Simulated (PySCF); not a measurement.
# BSiH₃: single-point calculation

BSiH₃, computed with RKS B3LYP-D4/def2-TZVPP, density fitting (PySCF 2.14.0).

The geometry comes from this level: PBE0-D4/def2-TZVP.

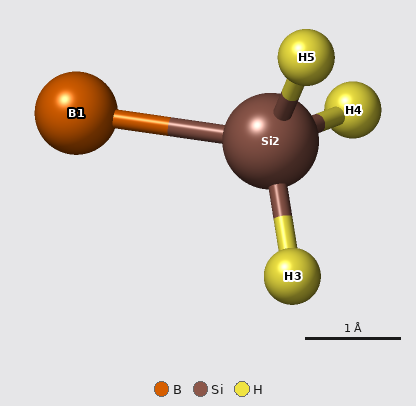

Figure 1. The structure (ball-and-stick view, seen at a tilt; atoms are numbered from 1 in the order of the input). Bond lengths as drawn: B–Si 2.13 Å and H–Si 1.49 Å.

## Input file
```python
import json, numpy as np
from pyscf import gto, scf, dft, mp, cc
EV, BOHR = 27.211386245988, 0.529177210903
mol = gto.M(atom="""
B 0.540721 -0.807938 1.078772
Si -0.205775 0.342834 -0.548215
H 0.368647 -0.157574 -1.830420
H -1.692142 0.234258 -0.607018
H 0.170057 1.775754 -0.373582
""", basis="def2-tzvpp", charge=0, spin=0, max_memory=4335, verbose=0)
def mean_field(mol, dm=None):
    mf = dft.RKS(mol, xc="b3lypg").density_fit()
    mf.conv_tol = 1e-9; mf.grids.level = 4
    mf.kernel(dm0=dm)
    if not mf.converged: mf = mf.newton().run(mf.mo_coeff, mf.mo_occ)
    assert mf.converged
    return mf
def d4(mol):
    from pyscf.dispersion.dftd4 import DFTD4Dispersion
    real = gto.M(atom=[(mol.atom_pure_symbol(i), mol.atom_coord(i)) for i in range(5)], unit='B', charge=mol.charge, spin=None, basis='def2-svp', verbose=0)
    r = DFTD4Dispersion(real, xc="b3lyp", atm=True).get_dispersion(grad=True); return r["energy"], r["gradient"]
def energy_and_gradient(mol, dm=None):
    mf = mean_field(mol, dm); e, g = d4(mol)
    return mf, (mf.e_tot + e) * EV, (mf.nuc_grad_method().kernel()[:5] + g) * EV / BOHR
out = {}
mf = mean_field(mol); e = d4(mol)[0]
out.update(energy=(mf.e_tot + e) * EV, converged=True, dispersion=e * EV)
out['s2'] = mf.spin_square()[0]; out['nelec'] = mol.nelec
print(f"Total energy {out['energy']:.6f} eV, <S^2> {out['s2']:.4f}")
json.dump(out, open("out.json", "w"), default=float)
```

Launch command:
```bash
OMP_NUM_THREADS=2 python run.py
```

## The program's output
```
Total energy -8599.373406 eV, <S^2> 0.0000
```

## Results in brief

```tsv
quantity	value
outcome	converged
total energy	−8599.3734 eV
dispersion energy	−0.1173 eV
hardware	2 threads of Intel Xeon, 31 GiB of memory available, shared host
wall time	3 s (CPU time 5 s)
peak memory	0.44 GiB
```
